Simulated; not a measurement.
# interstitial Li in Si: molecular dynamics, part 2 of 3

Aim: see whether the interstitial stays in its void or moves on. The start is relaxed first. Runs: 200 steps of 1 fs under a Langevin thermostat at 600 K; 100 steps of 1.5 fs under a Langevin thermostat at 840 K. The host cell (diamond) has 16 atoms; the extra atom is the last.

DFT PBEsol, plane waves, PAW, scalar-relativistic, collinear spin. The steps go on from the part before.

## Step 6: What the atoms did

One step in 11; energies are changes from step 0; msd is the mean square displacement from the start, the centre of mass held:

```
time (fs)  T (K)  potential energy change (meV/atom)  msd Li (Å²)  msd Si (Å²)
      0.0    565                                 0.0        0.000        0.000
     11.0    366                                30.5        0.004        0.005
     22.0    227                                51.0        0.002        0.012
     33.0    444                                32.3        0.013        0.016
     44.0    442                                36.5        0.038        0.023
     55.0    290                                60.1        0.032        0.033
     66.0    322                                71.5        0.043        0.038
     77.0    490                                62.4        0.044        0.039
     88.0    555                                53.7        0.036        0.038
     99.0    464                                63.0        0.087        0.038
    110.0    357                                60.7        0.137        0.036
    121.0    480                                47.1        0.133        0.032
    132.0    590                                50.5        0.076        0.032
    143.0    559                                57.2        0.009        0.036
    154.0    478                                72.1        0.016        0.044
    165.0    519                                74.1        0.048        0.053
    176.0    431                                84.6        0.031        0.066
    187.0    381                                89.6        0.015        0.074
    198.0    394                                93.9        0.064        0.079
    200.0    353                                94.7        0.079        0.079
```

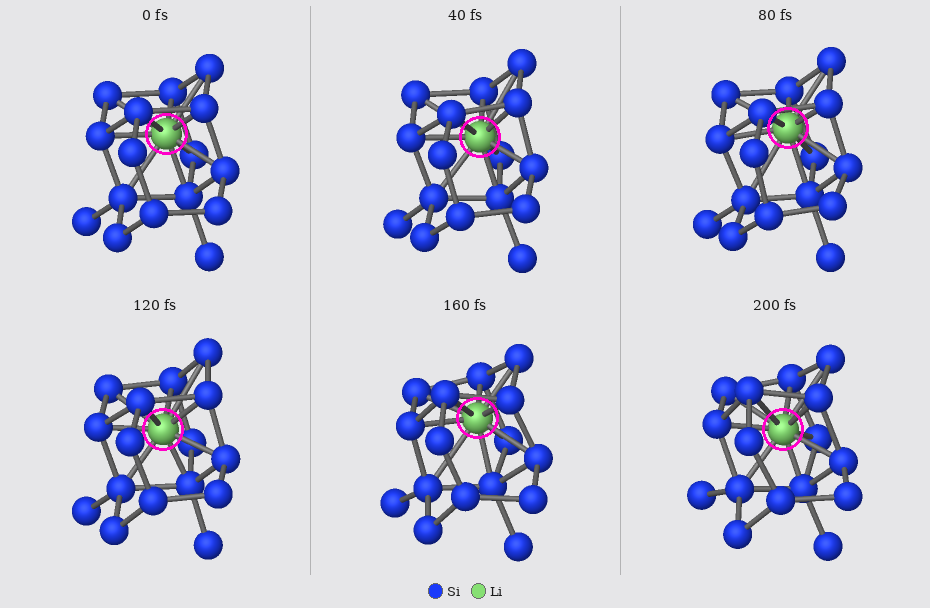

Six frames of the run, seen slightly off an axis. Each atom of the cell is drawn once, at one copy chosen for all pictures, so bonds across the cell's faces may be missing. Atoms are followed across the cell's faces. Sticks are the contacts of the first frame, kept unless stretched by 40 %.

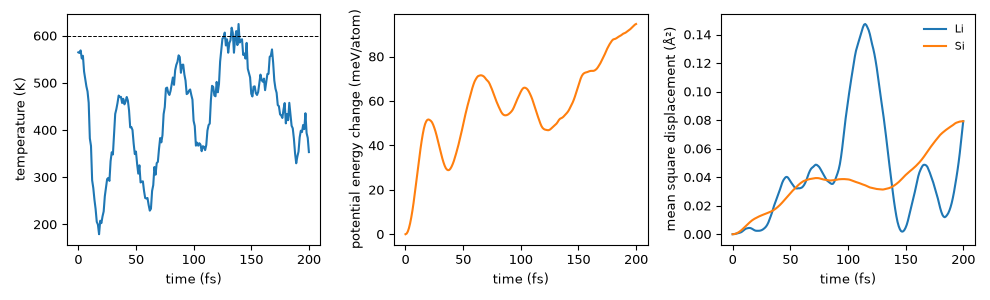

Time series of the run, each on its own scale. The dashed line is the set temperature.

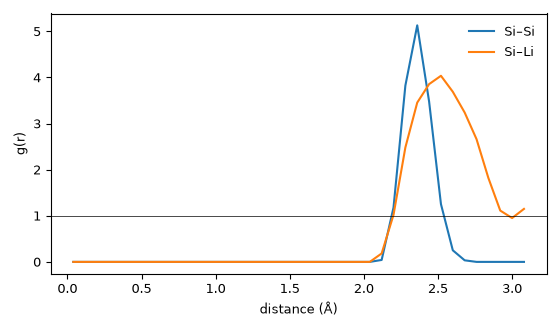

Pair distribution functions over the second half of the run, in bins of 0.08 Å, lightly smoothed, out to 3.1 Å.

First peaks of g(r) (not always the tallest), and, where a minimum follows, the mean number of second-named atoms round a first-named one up to the next minimum:

```
 pair  peak (Å)  height  minimum (Å)  neighbours
Si–Si      2.36     5.1         2.76         4.0
Si–Li      2.52     4.0            -           -
```

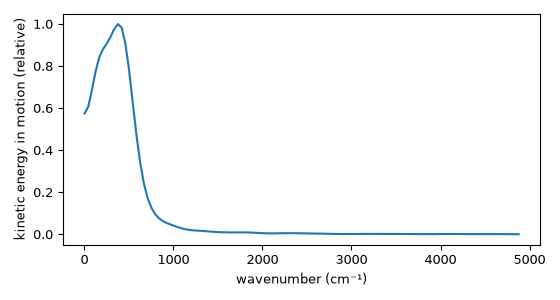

Power spectrum of the mass-weighted velocities; a run of 200 fs resolves no finer than about 330 cm⁻¹.

Maxima of the velocity power spectrum (cm⁻¹, relative height; resolution about 330 cm⁻¹): 380 (100).

## Step 7: Snapshots as a file

Positions (Å) and forces (eV/Å):

```xyz
17
Lattice="0.000 5.430 5.430 5.430 0.000 5.430 5.430 5.430 0.000" Properties=species:S:1:pos:R:3:forces:R:3 pbc="T T T" time_fs=33.0 T=444 dE=0.5494
Si   -0.057   -0.070    0.067    0.059    0.347    0.322
Si    1.396    1.456    1.320    0.377   -1.082    0.520
Si    2.962    2.724   -0.001   -1.250    0.546    0.582
Si    4.076    4.071    1.511   -0.326    0.752   -0.389
Si    2.647   -0.070    2.810    0.136    0.436   -1.207
Si    4.078    1.307    4.063   -0.221   -0.007    0.108
Si    5.436    2.752    2.728   -0.327   -0.897   -0.236
Si    6.745    3.984    4.134    0.893    0.443    0.458
Si   -0.003    2.772    2.638   -0.143    0.064   -0.442
Si    1.275    4.128    3.992    0.684   -0.324    0.740
Si    2.756    5.534    2.795   -0.028   -0.463   -0.967
Si    4.225    6.828    4.087    0.091   -0.333   -0.551
Si    2.695    2.705    5.343   -0.695   -0.132   -0.183
Si    3.969    4.021    6.728   -0.253    0.382    0.816
Si    5.353    5.332    5.425    0.543    0.227    0.555
Si    6.724    6.785    6.748    0.432   -0.062   -0.118
Li    6.746    6.790    9.627    0.026    0.105   -0.009
17
Lattice="0.000 5.430 5.430 5.430 0.000 5.430 5.430 5.430 0.000" Properties=species:S:1:pos:R:3:forces:R:3 pbc="T T T" time_fs=67.0 T=305 dE=1.2129
Si   -0.043    0.034    0.185    0.905    0.106   -0.260
Si    1.497    1.386    1.425   -0.488    0.810   -0.694
Si    2.983    2.747    0.065   -0.240    0.334    0.087
Si    4.028    4.271    1.526    0.379   -1.815   -0.239
Si    2.691   -0.035    2.733   -0.526   -0.754    0.703
Si    4.104    1.178    4.064   -0.528    0.623    0.431
Si    5.241    2.682    2.782    1.800    0.675   -0.776
Si    6.803    4.046    4.210   -0.113   -0.604   -0.627
Si    0.016    2.864    2.531    0.343    0.052    0.649
Si    1.274    4.141    4.149   -0.007    0.466   -1.338
Si    2.747    5.656    2.668    0.176   -0.731    1.004
Si    4.388    6.837    4.034   -1.331    0.607   -0.491
Si    2.674    2.684    5.235    0.324   -0.300    0.237
Si    3.836    4.059    6.710    1.039   -0.186   -0.297
Si    5.367    5.380    5.467    0.506   -0.371    0.544
Si    6.833    6.801    6.652   -1.583    0.636    0.606
Li    6.989    6.805    9.562   -0.656    0.451    0.460
17
Lattice="0.000 5.430 5.430 5.430 0.000 5.430 5.430 5.430 0.000" Properties=species:S:1:pos:R:3:forces:R:3 pbc="T T T" time_fs=100.0 T=420 dE=1.0904
Si    0.055    0.156    0.140   -0.533   -0.559    0.078
Si    1.513    1.507    1.408   -0.195   -0.549    0.984
Si    2.945    2.760    0.123    0.253    0.626   -0.587
Si    4.093    4.244    1.488   -0.181    0.470   -0.508
Si    2.679   -0.197    2.686    0.241    0.329   -0.586
Si    3.989    1.192    4.060    0.441    0.861   -0.479
Si    5.390    2.769    2.604   -1.339    0.541    2.258
Si    6.821    3.997    4.176   -0.401    1.143    0.159
Si    0.112    3.010    2.615    0.048   -1.052    0.196
Si    1.365    4.287    4.097    0.108   -0.623    0.655
Si    2.692    5.610    2.769    0.495    0.384   -0.532
Si    4.229    6.978    3.969    0.281   -0.487    0.761
Si    2.641    2.657    5.351   -0.193    0.083   -0.746
Si    4.051    3.948    6.599   -0.262    1.221    0.682
Si    5.447    5.488    5.534   -0.347   -0.262   -1.513
Si    6.681    6.942    6.817    1.549   -1.289   -0.715
Li    6.734    7.124    9.646    0.034   -0.838   -0.106
17
Lattice="0.000 5.430 5.430 5.430 0.000 5.430 5.430 5.430 0.000" Properties=species:S:1:pos:R:3:forces:R:3 pbc="T T T" time_fs=133.0 T=617 dE=0.8735
Si   -0.032    0.141    0.098   -0.297    0.443   -0.081
Si    1.423    1.513    1.467    0.649   -0.919   -0.464
Si    2.834    2.889    0.094   -0.788   -0.630   -0.486
Si    4.060    4.247    1.381    0.454    0.176    0.447
Si    2.812   -0.161    2.524   -0.215    0.976    0.452
Si    4.015    1.391    3.915   -0.973   -0.626    1.083
Si    5.287    2.911    2.791    1.030    0.026   -0.775
Si    6.851    4.201    4.123    0.268   -0.340   -0.776
Si    0.153    2.929    2.741   -0.206   -0.025    0.728
Si    1.413    4.311    4.182    0.140   -0.360   -0.399
Si    2.794    5.598    2.713    0.012    0.074    0.951
Si    4.194    6.992    4.104   -0.635    0.520   -0.917
Si    2.590    2.713    5.394    0.682   -0.586    0.408
Si    4.230    3.959    6.638   -0.852    0.279   -0.679
Si    5.398    5.518    5.298    0.462   -0.469    1.587
Si    6.687    6.746    6.893   -0.437    1.350   -0.958
Li    6.577    6.991    9.621    0.706    0.112   -0.122
17
Lattice="0.000 5.430 5.430 5.430 0.000 5.430 5.430 5.430 0.000" Properties=species:S:1:pos:R:3:forces:R:3 pbc="T T T" time_fs=167.0 T=558 dE=1.2798
Si   -0.184    0.228   -0.034    1.505   -0.746    0.621
Si    1.469    1.397    1.410   -1.476    0.336   -0.088
Si    2.564    2.953    0.048    0.866    0.600    0.362
Si    4.061    4.217    1.383    0.108   -0.130   -0.653
Si    3.021    0.036    2.466   -0.455   -0.106   -0.132
Si    3.911    1.484    4.000    0.938    0.774   -0.050
Si    5.432    2.981    2.790   -0.669   -1.010   -0.598
Si    6.934    4.367    3.869    0.018   -0.371    0.701
Si    0.161    2.845    2.914    0.346   -0.127   -0.557
Si    1.580    4.284    4.201   -0.932    0.016   -0.207
Si    2.867    5.679    2.653   -0.239   -0.947   -0.136
Si    4.021    7.019    4.187    1.056   -0.020   -0.033
Si    2.676    2.688    5.544   -0.730    0.009    0.100
Si    4.292    3.937    6.669   -0.029   -0.388    0.715
Si    5.411    5.423    5.324   -0.278    0.494   -0.641
Si    6.554    6.721    6.837    1.033    1.286    0.221
Li    6.996    6.811    9.455   -1.064    0.330    0.376
17
Lattice="0.000 5.430 5.430 5.430 0.000 5.430 5.430 5.430 0.000" Properties=species:S:1:pos:R:3:forces:R:3 pbc="T T T" time_fs=200.0 T=353 dE=1.6093
Si   -0.206    0.214    0.041    0.606   -1.086    0.165
Si    1.300    1.431    1.378    1.199    0.185   -0.742
Si    2.641    3.066    0.002   -1.015   -0.859   -0.854
Si    4.048    4.186    1.367   -0.500    0.881   -0.060
Si    3.109    0.195    2.295   -1.011    0.246    1.440
Si    3.949    1.628    4.123   -0.256   -0.241   -1.040
Si    5.385    2.908    2.618    0.170    0.306    1.356
Si    6.918    4.420    3.704   -0.042   -0.124    0.886
Si    0.307    2.745    2.946   -0.982    0.537    0.370
Si    1.590    4.316    4.185   -1.254   -0.003    0.178
Si    2.820    5.654    2.702    0.135    0.065    0.105
Si    4.070    6.996    4.226   -0.133    0.516   -0.508
Si    2.536    2.784    5.624    1.082    0.242   -0.055
Si    4.308    3.848    6.823    0.157    0.522   -0.603
Si    5.375    5.488    5.339    0.603   -1.206    0.051
Si    6.584    6.816    6.845    0.486   -0.690   -0.400
Li    6.541    6.818    9.555    0.754    0.708   -0.290
```

On run 1: Against a set 600 K the second half averages 477 K with a spread of 81 K (in equilibrium 17 atoms would scatter by about 119 K, over a far longer run); 69 meV/atom has gone into potential energy, and a thermostat that acts over some 100 fs has not made it up in 200 fs. The farthest move is 0.54 Å, against a mean nearest distance of 2.3 Å at the start: no atom has changed site so far. The interstitial Li17 strays up to 0.39 Å from where this run began and ends 0.29 Å from it (the host's drift taken out), so it has kept its site.

## Step 8: Run 2

100 steps of 1.5 fs under a Langevin thermostat at 840 K, starting from the last frame of an earlier run, with new velocities.

input.yaml reads:

```yaml
accuracy: low
crystal:
  lattice:
    - [0.0, 5.43, 5.43]
    - [5.43, 0.0, 5.43]
    - [5.43, 5.43, 0.0]
  atoms:
    - { symbol: Si, position: [0.0424126, -0.03486955, -0.00303269] }
    - { symbol: Si, position: [0.13882839, 0.11488468, 0.12461176] }
    - { symbol: Si, position: [0.03924335, -0.03893358, 0.52533769] }
    - { symbol: Si, position: [0.13852182, 0.11318744, 0.63230379] }
    - { symbol: Si, position: [-0.05711034, 0.47971126, 0.09294279] }
    - { symbol: Si, position: [0.16589589, 0.59347928, 0.13384733] }
    - { symbol: Si, position: [0.01297271, 0.46917996, 0.52256429] }
    - { symbol: Si, position: [0.11096519, 0.57112473, 0.70295577] }
    - { symbol: Si, position: [0.49579072, 0.04677312, 0.00979536] }
    - { symbol: Si, position: [0.63630767, 0.13436396, 0.15849516] }
    - { symbol: Si, position: [0.50977728, -0.01224782, 0.53154064] }
    - { symbol: Si, position: [0.65863537, 0.11972742, 0.62982934] }
    - { symbol: Si, position: [0.54071029, 0.49503124, -0.02804208] }
    - { symbol: Si, position: [0.58599421, 0.67059462, 0.1227045] }
    - { symbol: Si, position: [0.50200222, 0.48120708, 0.50868105] }
    - { symbol: Si, position: [0.65160131, 0.60892829, 0.60355471] }
    - { symbol: Li, position: [0.90533904, 0.85431112, 0.35031156], spin: 1.0 }
magnetization:
  spin_polarized: true
basis:
  ecutwfc: 420.0
kpoints:
  mp_grid: { grid: [2, 2, 2] }
hamiltonian:
  xc: pbesol
  pseudopotentials: { kind: paw, paw: { folder: soft_1 } }
scf:
  occupations: { method: fermi_dirac, width: 0.05 }
  lower_state_search: "off"
md:
  timestep: 1.5
  n_steps: 100
  ensemble: nvt_langevin
  temperature: 840.0
  initial_velocities: maxwell_boltzmann
  seed: 368325
  friction: 0.01
```

On the command line:

```console
> dft run input.yaml --threads 1 --pin off --max-ram 3072MiB --backend cpu --events-out ev --progress --plain --runs-dir out
```

Standard output (excerpt; [...] marks lines left out):

```text
Warning: md: disabling space-group detection — thermal motion breaks the input geometry's symmetry, so no spatial operation reduces the k-mesh or symmetrises the density; time reversal is kept, so that k and −k are solved as one point where they differ and the mesh holds both, and exact [...]
Warning: <dir> the record states the generating functional pbe (its physics header spells it `PBE`), which answers neither for hamiltonian.xc's functional nor for the pbesol family's — results may be inconsistent (PPs are generated against a specific XC)
[...]
Warning: RAYON_NUM_THREADS=1 ignored (pool sized by the plan → 1); use --threads N
[...]
Pseudopotentials: kind: paw
Pseudopotential: Si, paw, valence charge 4, recommended cutoff 420 eV (normal), <dir>
Pseudopotential: Li, paw, valence charge 3, recommended cutoff 420 eV (normal), <dir>
[...]
WARN: the starting moments were not kept: the SCF closed with an absolute magnetisation of 3.5e-5 μB, where they sum to 1 μB in size (1 site). That is at most 0.1 of that sum. Measured as dr2_m measures the in/out step, that magnetisation stands 1.9e-11 eV from none, at or under the [...]
md step     0: t =     0.00 fs  T =   790.6 K  F+E_penalty+E_count = -10143.66645477 eV  E_kin = 1.737254 eV  (13 SCF iters)
[...]
Starting moments: Σ|m| = 1 μB on 1 of 17 sites; this step starts from the density that it was given
[...]
SCF iter   1: F=—  HF=-10143.583615 eV  |F-HF|=—  |Δ(HF+E_count)|=         —  Δρ=2.24e-3 (↑2.10e-3 ↓2.24e-3)  dr2=5.43e-3  dr2_m=1.29e-2  M=0.000 μB ∫|m|=0.012 μB  β_m=0.30  ethr=6.36e-6  ⟨swp⟩=4.1  Hψ=4261  notcnv=0
[...]
spin=Collinear: Kerker preconditioning applied to the charge; magnetization (m = ρ↑ − ρ↓) channel mixes plain (no charge-response kernel on spin).
```

## Step 9: The output, continued: dynamics from the last frame of the run before

The log, continued (excerpt; [...] marks lines left out):

```text
SCF iter   2: F=—  HF=-10143.606715 eV  |F-HF|=—  |Δ(HF+E_count)|=   2.31e-2  Δρ=1.68e-3 (↑1.58e-3 ↓1.68e-3)  dr2=3.12e-3  dr2_m=7.26e-3  M=0.000 μB ∫|m|=0.009 μB  β_m=0.65  ethr=6.36e-6  ⟨swp⟩=2.0  Hψ=832  notcnv=0
[...]
md step     1: t =     1.50 fs  T =   821.7 K  F+E_penalty+E_count = -10143.62834652 eV  E_kin = 1.805535 eV  (6 SCF iters)
[...]
  atom   3  Si     0.63828093    -0.82077149    -0.34980718
  atom   4  Si    -0.02330015    -0.96312585     1.99278938
  atom   5  Si     1.07809921     0.32305693    -1.97034211
  atom   6  Si     1.29190490     0.62317346     0.45531130
  atom   7  Si    -0.56311666    -0.19923294    -0.57703712
  atom   8  Si    -0.75125525    -0.07414354    -0.18299603
[...]
--- MD trajectory: 100 steps, t = 0.0 → 150.0 fs ---
  final state: T = 1044.4 K   F+E_penalty+E_count = -10143.05499981 eV   E_kin = 2.294877 eV
```

Wall time 20 min (1 thread of Arm Neoverse V2, shared host); peak memory 0.66 GiB.

## Step 10: Frames and traces

The trajectory, every 4 steps (energies from step 0); msd is the mean square displacement from the start, the centre of mass held:

```
time (fs)  T (K)  potential energy change (meV/atom)  msd Si (Å²)  msd Li (Å²)
      0.0    791                                 0.0        0.000        0.000
      6.0    650                                10.5        0.002        0.010
     12.0    614                                21.8        0.008        0.027
     18.0    581                                23.0        0.016        0.034
     24.0    622                                22.9        0.024        0.046
     30.0    755                                19.0        0.033        0.075
     36.0    666                                12.3        0.041        0.100
     42.0    874                                 2.6        0.051        0.103
     48.0    919                                -3.2        0.062        0.102
     54.0   1070                                -0.5        0.077        0.095
     60.0   1033                                 6.5        0.095        0.081
     66.0   1018                                13.0        0.119        0.076
     72.0   1130                                 6.9        0.140        0.084
     78.0   1146                                -0.7        0.159        0.116
     84.0   1193                                 2.9        0.180        0.158
     90.0   1055                                19.0        0.205        0.174
     96.0    944                                36.7        0.231        0.167
    102.0   1012                                45.0        0.258        0.137
    108.0    917                                43.1        0.282        0.091
    114.0    913                                44.2        0.307        0.053
    120.0    789                                51.3        0.329        0.032
    126.0    710                                59.9        0.349        0.021
    132.0    715                                58.3        0.361        0.029
    138.0    762                                53.0        0.368        0.042
    144.0    955                                42.4        0.363        0.076
    150.0   1044                                36.0        0.352        0.152
```

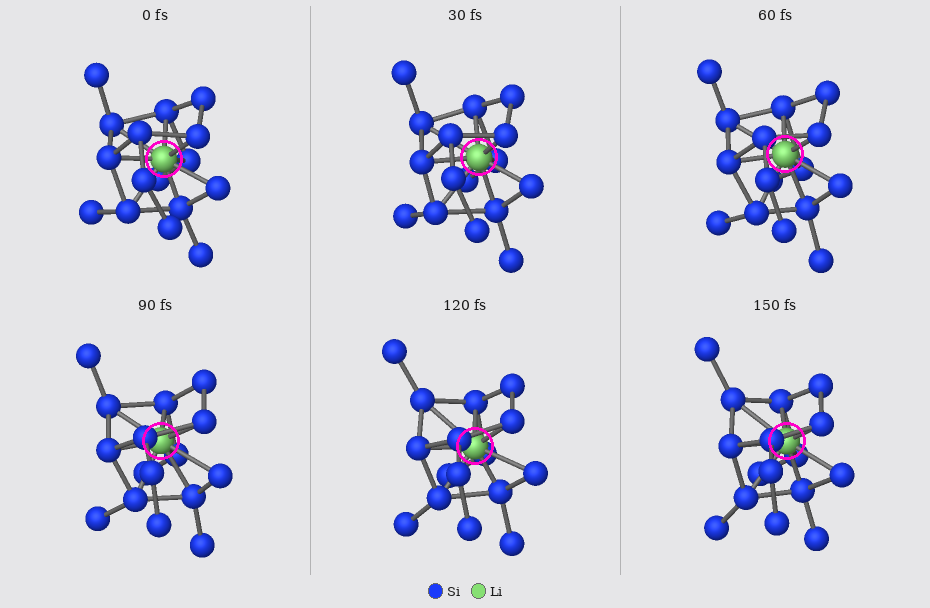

The system at six times, viewed slightly off an axis. Each atom of the cell is drawn once, at one copy chosen for all pictures, so bonds across the cell's faces may be missing. Atoms are followed across the cell's faces. Sticks are the contacts of the first frame, kept unless stretched by 40 %.

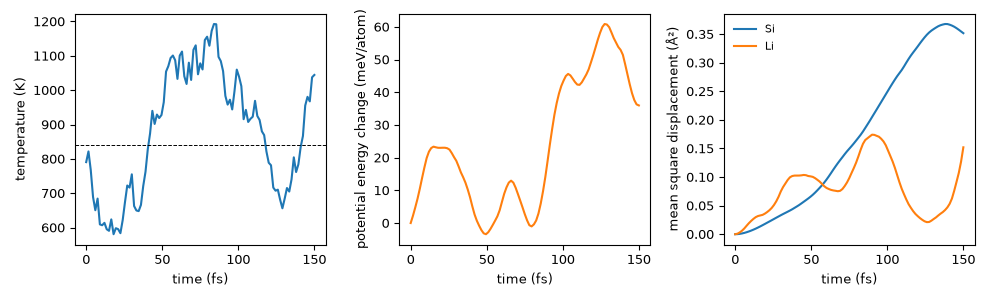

Traces against time; each panel has its own scale. The dashed line is the set temperature.

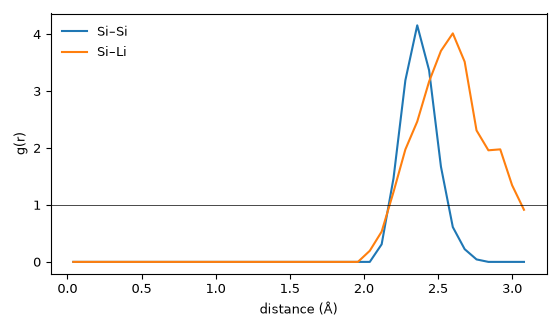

Pair distribution functions over the second half of the run, in bins of 0.08 Å, lightly smoothed, out to 3.1 Å.

First peaks of g(r) (not always the tallest), and, where a minimum follows, the mean number of second-named atoms round a first-named one up to the next minimum:

```
 pair  peak (Å)  height  minimum (Å)  neighbours
Si–Si      2.36     4.2         2.84         4.0
Si–Li      2.60     4.0            -           -
```

(Continued in part 3 of 3.)
